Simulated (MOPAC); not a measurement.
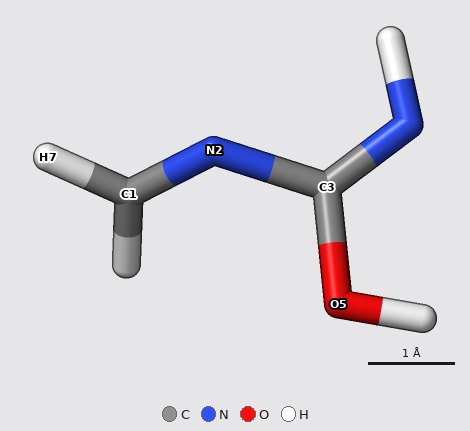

**Figure 1.** The structure as given in the input (stick view, seen at a tilt; atoms are numbered from 1 in the order of the input).

**C2H4N2O: geometry relaxation**

- system: C2H4N2O, SMILES C=NC(=N)O
- method: PM6, closed shell, COSMO solvent dmso (MOPAC 23.2.5)

The atoms were displaced at random from an optimised geometry.

What the program printed
```
MOPAC v23.2.5
PM6 CALCULATION RESULTS

 *  PM6        - The PM6 Hamiltonian to be used
 *  EPS=46.8   - USE COSMO IMPLICIT SOLVATION MODEL
 *  BFGS       - USE THE BFGS GEOMETRY OPTIMIZER
 *  THREADS=1  - MULTI-THREADING NOT USED
 *  CYCLES=    - DO A MAXIMUM OF 300 STEPS
 *  GNORM      - EXIT WHEN GRADIENT NORM DROPS BELOW 0.500
 *  AUX        - OUTPUT AUXILIARY INFORMATION
PM6 BFGS EPS=46.8 CYCLES=300 GNORM=0.5 AUX(PRECISION=9) THREADS=1
 C2H4N2O

  ATOM    CHEMICAL      BOND LENGTH      BOND ANGLE     TWIST ANGLE
 NUMBER    SYMBOL       (ANGSTROMS)      (DEGREES)       (DEGREES)
   (I)                     NA:I           NB:NA:I       NC:NB:NA:I       NA    NB    NC
     1       C          0.00000000       0.0000000       0.0000000        0     0     0
     2       N          1.22021800  *    0.0000000       0.0000000        1     0     0
     3       C          1.39690000  *  125.1033800  *    0.0000000        2     1     0
     4       N          1.21791400  *  125.6969800  *  137.1996800  *     3     2     1
     5       O          1.40189900  *  122.1259000  * -166.8436900  *     3     4     2
     6       H          1.02451700  *  127.5000900  *    2.9260000  *     1     2     3
     7       H          1.06275000  *  114.2956400  * -178.6190700  *     1     6     2
     8       H          1.01832200  *  115.5559900  *  -12.1014700  *     4     3     2
     9       H          0.99371500  *  104.9132600  *   -2.9083800  *     5     3     4

          CARTESIAN COORDINATES

    NO.       ATOM           X           Y           Z

     1         C          0.0000      0.0000      0.0000
     2         N          1.2202      0.0000      0.0000
     3         C          2.0235      1.1428      0.0000
     4         N          3.0259      1.3069      0.6720
     5         O          1.6951      1.9895     -1.0680
     6         H         -0.6237      0.8117     -0.0415
     7         H         -0.5020     -0.9364      0.0245
     8         H          3.1755      0.6234      1.4119
     9         H          2.4011      2.6889     -1.0663

           Empirical Formula: C2 H4 N2 O  =     9 atoms

      MOLECULAR POINT GROUP   :   C1

      RHF CALCULATION, NO. OF DOUBLY OCCUPIED LEVELS = 14

          Geometry optimization using BFGS
 CYCLE:     1 TIME:   0.008 TIME LEFT:  2.00D  GRAD.:    43.544 HEAT: -10.97001
 CYCLE:     2 TIME:   0.008 TIME LEFT:  2.00D  GRAD.:    27.320 HEAT: -12.05189
 CYCLE:     3 TIME:   0.008 TIME LEFT:  2.00D  GRAD.:    11.592 HEAT: -12.59719
 CYCLE:     4 TIME:   0.004 TIME LEFT:  2.00D  GRAD.:    17.566 HEAT: -12.60482
 CYCLE:     5 TIME:   0.008 TIME LEFT:  2.00D  GRAD.:     5.574 HEAT: -12.91280
 CYCLE:     6 TIME:   0.004 TIME LEFT:  2.00D  GRAD.:     3.118 HEAT: -12.93548
 CYCLE:     7 TIME:   0.004 TIME LEFT:  2.00D  GRAD.:     1.899 HEAT: -12.94763
 CYCLE:     8 TIME:   0.008 TIME LEFT:  2.00D  GRAD.:     1.817 HEAT: -12.99079
 CYCLE:     9 TIME:   0.004 TIME LEFT:  2.00D  GRAD.:     0.637 HEAT: -12.99600
 CYCLE:    10 TIME:   0.008 TIME LEFT:  2.00D  GRAD.:     0.522 HEAT: -12.99615
 CYCLE:    11 TIME:   0.012 TIME LEFT:  2.00D  GRAD.:     0.568 HEAT: -12.99951

                    NO POINT LOWER IN ENERGY THAN THE STARTING POINT
                    COULD BE FOUND IN THE LINE MINIMIZATION
 CYCLE:    12 TIME:   0.016 TIME LEFT:  2.00D  GRAD.:     0.549 HEAT: -12.99951
 CYCLE:    13 TIME:   0.020 TIME LEFT:  2.00D  GRAD.:     0.568 HEAT: -12.99951

                    NO POINT LOWER IN ENERGY THAN THE STARTING POINT
                    COULD BE FOUND IN THE LINE MINIMIZATION
 CYCLE:    14 TIME:   0.023 TIME LEFT:  2.00D  GRAD.:     0.556 HEAT: -12.99951
 CYCLE:    15 TIME:   0.023 TIME LEFT:  2.00D  GRAD.:     0.570 HEAT: -12.99952
 CYCLE:    16 TIME:   0.008 TIME LEFT:  2.00D  GRAD.:     0.540 HEAT: -12.99961
 TEST ON GRADIENT SATISFIED
PETERS TEST SATISFIED

 -------------------------------------------------------------------------------
 PM6 BFGS EPS=46.8 CYCLES=300 GNORM=0.5 AUX(PRECISION=9) THREADS=1
 C2H4N2O

     PETERS TEST WAS SATISFIED IN BFGS OPTIMIZATION
     SCF FIELD WAS ACHIEVED

                              PM6 CALCULATION

          FINAL HEAT OF FORMATION =        -12.99980 KCAL/MOL =     -54.39116 KJ/MOL
          VAN DER WAALS AREA      =        107.70 SQUARE ANGSTROMS

          DIELECTRIC ENERGY       =         -0.57793 EV
          COSMO AREA              =        107.70 SQUARE ANGSTROMS
          COSMO VOLUME            =         90.56 CUBIC ANGSTROMS

          GRADIENT NORM           =          0.43790          =       0.14597 PER ATOM
          IONIZATION POTENTIAL    =         10.685940 EV
          HOMO LUMO ENERGIES (EV) =        -10.686 -0.478
          NO. OF FILLED LEVELS    =         14
          MOLECULAR WEIGHT        =         72.0664         POINT GROUP:  C1

          MOLECULAR DIMENSIONS (Angstroms)

            Atom       Atom       Distance
            H     9    H     7     4.84709
            H     8    H     6     3.88216
            H     8    O     5     0.95533

          SCF CALCULATIONS        =         47

          WALL-CLOCK TIME         =      0.188 SECONDS
          COMPUTATION TIME        =      0.185 SECONDS

  ATOM    CHEMICAL      BOND LENGTH      BOND ANGLE     TWIST ANGLE
 NUMBER    SYMBOL       (ANGSTROMS)      (DEGREES)       (DEGREES)
   (I)                     NA:I           NB:NA:I       NC:NB:NA:I       NA    NB    NC
     1       C          0.00000000       0.0000000       0.0000000        0     0     0
     2       N          1.29084799  *    0.0000000       0.0000000        1     0     0
     3       C          1.43436556  *  123.0606903  *    0.0000000        2     1     0
     4       N          1.29161316  *  129.5202011  *  136.9549831  *     3     2     1
     5       O          1.37249415  *  119.7044059  * -174.1286082  *     3     4     2
     6       H          1.09756604  *  127.8545553  *   -0.3599206  *     1     2     3
     7       H          1.10283203  *  114.0057100  *  179.4906106  *     1     6     2
     8       H          1.02531574  *  119.2884506  *   -5.5349366  *     4     3     2
     9       H          1.01215771  *  113.1806505  *    0.8437289  *     5     3     4

                             CARTESIAN COORDINATES

   1    C        0.000000000     0.000000000     0.000000000
   2    N        1.290847994     0.000000000     0.000000000
   3    C        2.073333259     1.202132007     0.000000000
   4    N        3.131970111     1.493750246     0.680081881
   5    O        1.622498577     2.070710103    -0.962320303
   6    H       -0.673531431     0.866589289     0.005443812
   7    H       -0.520090094    -0.972489936     0.002847680
   8    H        3.466099266     0.837862244     1.393833247
   9    H        2.202931940     2.894225154    -1.059187793

           Empirical Formula: C2 H4 N2 O  =     9 atoms

      MOLECULAR POINT GROUP   :   C1

                  EIGENVALUES
 -32.91687 -31.28889 -30.29119 -24.35997 -21.17328 -18.93463 -17.94319 -16.17356
 -15.01110 -14.32080 -12.99206 -12.02100 -11.33789 -10.68594  -0.47811   0.87745
   1.47331   2.33679   3.58663   4.54561   4.86893   4.96665   5.37320   6.37177

              NET ATOMIC CHARGES AND DIPOLE CONTRIBUTIONS

  ATOM NO.   TYPE          CHARGE      No. of ELECS.   s-Pop       p-Pop
    1          C           0.027094        3.9729     1.14694     2.82597
    2          N          -0.425616        5.4256     1.70827     3.71735
    3          C           0.545800        3.4542     1.07317     2.38103
    4          N          -0.660221        5.6602     1.70977     3.95045
    5          O          -0.527180        6.5272     1.81612     4.71106
    6          H           0.169998        0.8300     0.83000
    7          H           0.192300        0.8077     0.80770
    8          H           0.294958        0.7050     0.70504
    9          H           0.382867        0.6171     0.61713
 DIPOLE           X         Y         Z       TOTAL
 POINT-CHG.    -3.313    -0.510     0.314     3.366
 HYBRID        -0.475     0.240     0.107     0.543
 SUM           -3.787    -0.270     0.421     3.820

          ATOMIC ORBITAL ELECTRON POPULATIONS

     Atom    s        px        py        pz
    1  C   1.14694   0.93019   1.15445   0.74133
    2  N   1.70827   1.17504   1.30803   1.23427
    3  C   1.07317   0.83695   0.75317   0.79092
    4  N   1.70977   1.22109   1.45494   1.27443
    5  O   1.81612   1.63720   1.45806   1.61580
    6  H   0.83000
    7  H   0.80770
    8  H   0.70504
    9  H   0.61713

 *                    *
 * JOB ENDED NORMALLY *
 *                    *

 TOTAL JOB TIME:             0.19 SECONDS

 == MOPAC DONE ==
```

Trajectory as extended XYZ (Å, eV, eV/Å), 16 frames, from step=0 to step=15
```
9
Properties=species:S:1:pos:R:3 step=0 energy=-0.47570
C     0.0000    0.0000    0.0000
N     1.2738    0.0000    0.0000
C     2.1213    1.1511    0.0000
N     3.1826    1.4266    0.6445
O     1.6748    1.9547   -1.0622
H    -0.6856    0.8441    0.0126
H    -0.5297   -0.9709   -0.0245
H     3.4924    0.7763    1.3902
H     2.2984    2.7540   -1.1354
9
Properties=species:S:1:pos:R:3 step=1 energy=-0.52262
C     0.0000    0.0000    0.0000
N     1.2818    0.0000    0.0000
C     2.1266    1.1578    0.0000
N     3.1818    1.4199    0.6753
O     1.7797    2.0340   -1.0354
H    -0.6925    0.8500    0.0202
H    -0.5284   -0.9754   -0.0237
H     3.4543    0.7863    1.4470
H     2.4403    2.8081   -1.0495
9
Properties=species:S:1:pos:R:3 step=2 energy=-0.54627
C     0.0000    0.0000    0.0000
N     1.2884    0.0000    0.0000
C     2.1120    1.1710    0.0000
N     3.1642    1.4482    0.6919
O     1.7451    2.0308   -1.0252
H    -0.6909    0.8581   -0.0150
H    -0.5204   -0.9756    0.0541
H     3.4606    0.8104    1.4411
H     2.3906    2.8148   -1.0831
9
Properties=species:S:1:pos:R:3 step=3 energy=-0.54660
C     0.0000    0.0000    0.0000
N     1.2950    0.0000    0.0000
C     2.0842    1.1912    0.0000
N     3.1291    1.4919    0.7117
O     1.6683    2.0257   -1.0031
H    -0.6735    0.8724    0.0668
H    -0.5242   -0.9658   -0.0865
H     3.4371    0.8675    1.4551
H     2.2687    2.8363   -1.1161
9
Properties=species:S:1:pos:R:3 step=4 energy=-0.55995
C     0.0000    0.0000    0.0000
N     1.2912    0.0000    0.0000
C     2.0856    1.1894    0.0000
N     3.1358    1.4817    0.6975
O     1.6723    2.0434   -0.9931
H    -0.6721    0.8700    0.0123
H    -0.5248   -0.9696   -0.0002
H     3.4441    0.8477    1.4385
H     2.2774    2.8524   -1.0848
9
Properties=species:S:1:pos:R:3 step=5 energy=-0.56094
C     0.0000    0.0000    0.0000
N     1.2904    0.0000    0.0000
C     2.0822    1.1926    0.0000
N     3.1367    1.4805    0.6896
O     1.6637    2.0558   -0.9835
H    -0.6788    0.8628    0.0161
H    -0.5132   -0.9755   -0.0064
H     3.4723    0.8202    1.3972
H     2.2672    2.8652   -1.0745
9
Properties=species:S:1:pos:R:3 step=6 energy=-0.56146
C     0.0000    0.0000    0.0000
N     1.2904    0.0000    0.0000
C     2.0790    1.1958    0.0000
N     3.1318    1.4872    0.6899
O     1.6500    2.0574   -0.9795
H    -0.6759    0.8645    0.0135
H    -0.5160   -0.9742   -0.0032
H     3.4516    0.8403    1.4177
H     2.2436    2.8732   -1.0735
9
Properties=species:S:1:pos:R:3 step=7 energy=-0.56333
C     0.0000    0.0000    0.0000
N     1.2907    0.0000    0.0000
C     2.0753    1.1998    0.0000
N     3.1313    1.4918    0.6845
O     1.6328    2.0653   -0.9689
H    -0.6675    0.8707    0.0073
H    -0.5277   -0.9685    0.0026
H     3.4605    0.8389    1.4028
H     2.2177    2.8861   -1.0657
9
Properties=species:S:1:pos:R:3 step=8 energy=-0.56356
C     0.0000    0.0000    0.0000
N     1.2908    0.0000    0.0000
C     2.0734    1.2019    0.0000
N     3.1320    1.4936    0.6801
O     1.6223    2.0704   -0.9621
H    -0.6733    0.8666    0.0049
H    -0.5200   -0.9725    0.0036
H     3.4655    0.8381    1.3946
H     2.2024    2.8941   -1.0592
9
Properties=species:S:1:pos:R:3 step=9 energy=-0.56357
C     0.0000    0.0000    0.0000
N     1.2908    0.0000    0.0000
C     2.0735    1.2020    0.0000
N     3.1324    1.4933    0.6798
O     1.6223    2.0708   -0.9619
H    -0.6735    0.8665    0.0054
H    -0.5200   -0.9725    0.0030
H     3.4664    0.8374    1.3936
H     2.2026    2.8943   -1.0587
9
Properties=species:S:1:pos:R:3 step=10 energy=-0.56371
C     0.0000    0.0000    0.0000
N     1.2908    0.0000    0.0000
C     2.0736    1.2019    0.0000
N     3.1321    1.4934    0.6802
O     1.6228    2.0704   -0.9623
H    -0.6735    0.8665    0.0053
H    -0.5200   -0.9726    0.0032
H     3.4657    0.8379    1.3945
H     2.2031    2.8939   -1.0593
9
Properties=species:S:1:pos:R:3 step=11 energy=-0.56371
C     0.0000    0.0000    0.0000
N     1.2908    0.0000    0.0000
C     2.0736    1.2019    0.0000
N     3.1322    1.4934    0.6801
O     1.6227    2.0704   -0.9623
H    -0.6735    0.8665    0.0054
H    -0.5200   -0.9725    0.0031
H     3.4658    0.8378    1.3943
H     2.2031    2.8939   -1.0592
9
Properties=species:S:1:pos:R:3 step=12 energy=-0.56371
C     0.0000    0.0000    0.0000
N     1.2908    0.0000    0.0000
C     2.0736    1.2019    0.0000
N     3.1321    1.4934    0.6802
O     1.6228    2.0703   -0.9623
H    -0.6735    0.8665    0.0053
H    -0.5200   -0.9726    0.0032
H     3.4657    0.8379    1.3945
H     2.2031    2.8939   -1.0593
9
Properties=species:S:1:pos:R:3 step=13 energy=-0.56371
C     0.0000    0.0000    0.0000
N     1.2908    0.0000    0.0000
C     2.0735    1.2019    0.0000
N     3.1321    1.4935    0.6802
O     1.6227    2.0704   -0.9623
H    -0.6735    0.8665    0.0053
H    -0.5200   -0.9726    0.0031
H     3.4657    0.8379    1.3945
H     2.2031    2.8939   -1.0593
9
Properties=species:S:1:pos:R:3 step=14 energy=-0.56371
C     0.0000    0.0000    0.0000
N     1.2908    0.0000    0.0000
C     2.0736    1.2019    0.0000
N     3.1321    1.4934    0.6802
O     1.6228    2.0703   -0.9623
H    -0.6735    0.8665    0.0053
H    -0.5200   -0.9726    0.0032
H     3.4656    0.8379    1.3946
H     2.2030    2.8939   -1.0594
9
Properties=species:S:1:pos:R:3 step=15 energy=-0.56372
C     0.0000    0.0000    0.0000
N     1.2908    0.0000    0.0000
C     2.0735    1.2020    0.0000
N     3.1321    1.4935    0.6801
O     1.6227    2.0705   -0.9623
H    -0.6735    0.8665    0.0053
H    -0.5200   -0.9725    0.0031
H     3.4658    0.8379    1.3943
H     2.2030    2.8940   -1.0593
```

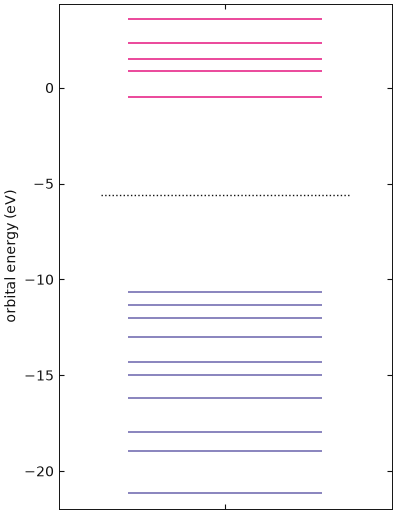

**Figure 2.** Orbital energies near the frontier; the dotted line parts filled from empty levels, and levels within 0.02 eV of each other stand side by side. Highest filled −10.69 eV, lowest empty −0.48 eV, 10.21 eV apart.

The run was set up as follows.

The input (c2h4n2o.mop)
```
PM6 BFGS EPS=46.8 CYCLES=300 GNORM=0.5 AUX(PRECISION=9) THREADS=1
C2H4N2O

C     0.000000  0    0.000000  0    0.000000  0   0   0   0
N     1.220218  1    0.000000  0    0.000000  0   1   0   0
C     1.396900  1  125.103380  1    0.000000  0   2   1   0
N     1.217914  1  125.696980  1  137.199680  1   3   2   1
O     1.401899  1  122.125900  1 -166.843690  1   3   4   2
H     1.024517  1  127.500090  1    2.926000  1   1   2   3
H     1.062750  1  114.295640  1 -178.619070  1   1   6   2
H     1.018322  1  115.555990  1  -12.101470  1   4   3   2
H     0.993715  1  104.913260  1   -2.908380  1   5   3   4
```

Launch command:
```bash
mopac c2h4n2o.mop
```

Results in brief

| quantity | value |
| --- | --- |
| outcome | converged |
| heat of formation | −13.00 kcal/mol |
| basis functions | 24 |
| HOMO | −10.69 eV |
| LUMO | −0.48 eV |
| dipole moment | 3.82 D |
| hardware | 1 thread of Arm Neoverse V1, 24 GiB of memory available, shared host |
| peak memory | 0.12 GiB |

MOPAC's energies along a path are heats of formation.
